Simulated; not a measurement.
# Layer-resolved density of states of Ag(100)-p(2x2)-Sn, hollow site

The density of states of Ag(100)-p(2x2)-Sn, hollow site, projected onto the atoms of each layer (PBE, 10 × 10 k-points in the plane). Symbols along the top name the layers, the dashed line is the Fermi level. The brightest or darkest 1 % of values share one colour.

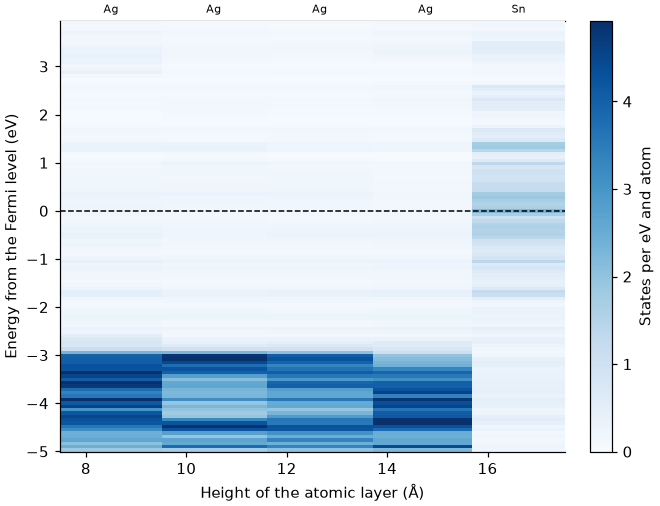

Within 1 eV of the Fermi level the Sn layer at 16.6 Å (one atom a cell, where full layers have four) has the most states, 1.27 per eV and atom, and the Ag layer at 14.8 Å the fewest, 0.19. Spin–orbit coupling is left out.

Values given without a source come from calculations.

Measured cost: 99 s on 4 threads of Intel Xeon Platinum 8488C (Sapphire Rapids), shared host (SCF and DOS, PBE, Ag16Sn, 17 atoms, k-mesh 10×10×1, cutoff 420 eV).
